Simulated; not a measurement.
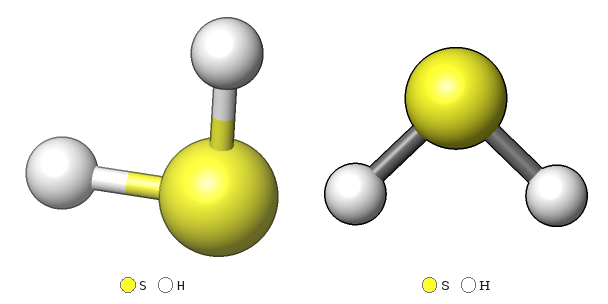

Two views of one molecule.

The computed structure is the end point of a PBE0-D4/def2-TZVP optimisation.

Identify the structure.

The molecule is H₂S. This geometry has C2v symmetry. Coordination: 1 S bent.

Run time: the PBE0-D4/def2-TZVP relaxation behind this (3 atoms in its input) needed 0.7 s on 4 threads of Arm Neoverse V2. The host was shared with other jobs. The program was a development build.
